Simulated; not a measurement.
System: TaTi3N4, space group Pm-3m, 8 atoms in the cell.

```cif
data_structure
_symmetry_space_group_name_H-M 'P 1'
_symmetry_Int_Tables_number 1
_cell_length_a 4.2966
_cell_length_b 4.2966
_cell_length_c 4.2966
_cell_angle_alpha 90.000
_cell_angle_beta 90.000
_cell_angle_gamma 90.000
_cell_volume 79.32
loop_
_atom_site_label
_atom_site_type_symbol
_atom_site_fract_x
_atom_site_fract_y
_atom_site_fract_z
_atom_site_occupancy
Ti1 Ti 0.00000 0.00000 0.50000 1
Ti2 Ti 0.50000 0.00000 0.00000 1
Ti3 Ti 0.00000 0.50000 0.00000 1
Ta1 Ta 0.50000 0.50000 0.50000 1
N1 N 0.50000 0.50000 0.00000 1
N2 N 0.00000 0.50000 0.50000 1
N3 N 0.50000 0.00000 0.50000 1
N4 N 0.00000 0.00000 0.00000 1
```

DFT PBE, spin-orbit coupling, plane waves, PAW, 10×10×10 k mesh, 420 eV cutoff.

What will the band structure and density of states look like? The path is Γ–X–M–Γ–R–X|R–M.

A metal: 12 spinor bands cross the Fermi level along this path (the two partners of a degenerate pair count as two). Bands cross the Fermi level on Γ–X, X–M, M–Γ, Γ–R and R–X, and not on R–M. At M the nearest levels lie 5.03 eV below and 0.67 eV above the Fermi level. The density of states at the Fermi level is about 3.6 per eV and cell (mean within 0.25 eV), or 0.46 per atom.

The structure is an invented one, so it need not be a known or stable phase.

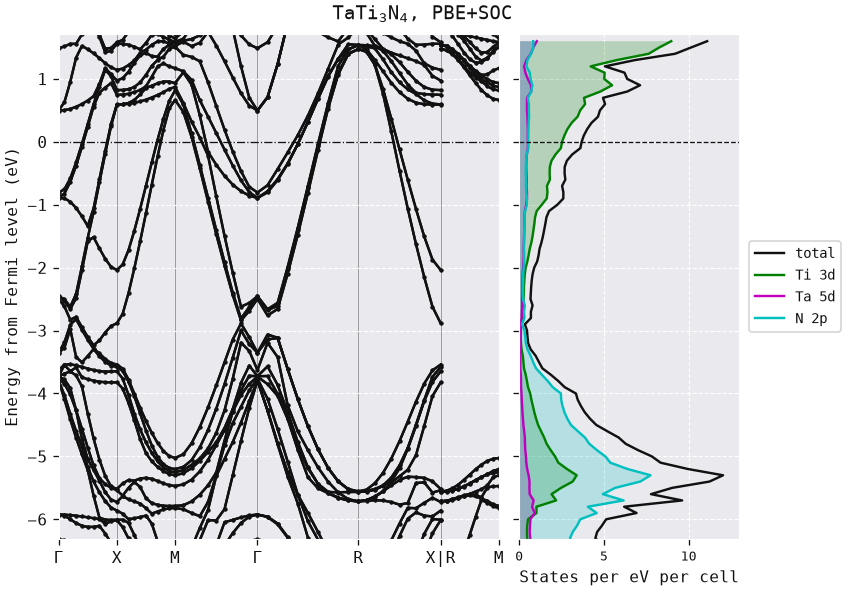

Band structure and density of states. Energies are counted from the Fermi level. The partial curves are projected on Löwdin-orthogonalised atomic shells.

Timing: the PBE single point with spin-orbit coupling behind this (8 atoms in its input) took 87 s on one thread of Intel Xeon 6975P-C (Granite Rapids), with a peak memory of 1 GiB. Launch command: `dft run input.yaml --threads 1 --pin off --max-ram 2560MiB --backend cpu --events-out ev --progress --plain --runs-dir out`. The host was shared with other jobs. The program was a development build.
